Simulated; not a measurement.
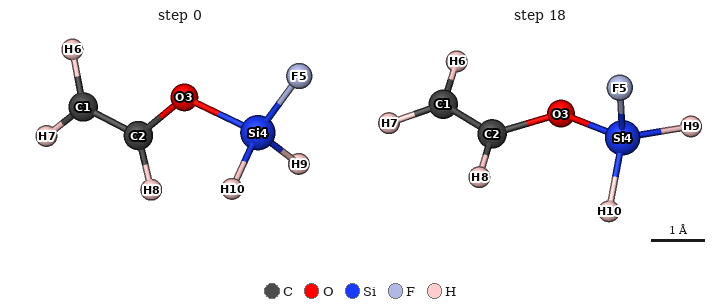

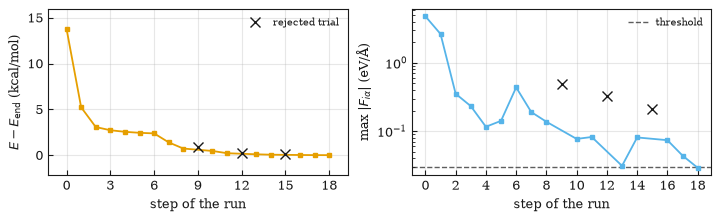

First and last geometry of a relaxation of C$_{2}$H$_{5}$FOSi (coarse preliminary run), with the history of the run. The picture is a ball-and-stick view, seen at a tilt.

The start comes from a force field.

All numbers below come from RKS PBE-D4/def2-SVP. Set-up: force threshold 0.03 eV/Å; at most 200 steps.

**What do the curves and the structures tell?**

It converged. The atom that moves furthest after the best rigid fit is H8 (1.18 Å). By element the largest moves are H 1.18 Å, F 0.87 Å, O 0.69 Å, Si 0.25 Å, C 0.23 Å. Near-neighbour distances that change, for instance: Si4–F5 1.530 → 1.634 Å, O3–Si4 1.736 → 1.675 Å, C1–C2 1.286 → 1.342 Å, C2–H8 1.066 → 1.108 Å. Bond angles that change, for instance: H9–Si4–H10 109.7° → 115.4°, H6–C1–H7 113.8° → 119.2°, F5–Si4–H10 112.3° → 107.2°. Among other motions, groups turn about O3–Si4 by about 95°. Over 15 accepted moves (18 points after the start) the energy falls by 13.8 kcal/mol. The largest force component goes from 4.8 to 0.029 eV/Å. The line search rejected the trial steps at points 9, 12, 15 of the run, counted from 0.

The run behind this (10 atoms in its input) took 21 s of wall time on 4 threads of Arm Neoverse V1. Command: `dft run in.yaml --threads 4 --pin off --events-out ev --progress --plain --max-ram 10444MiB`. The host was shared with other jobs. The program was a development build.
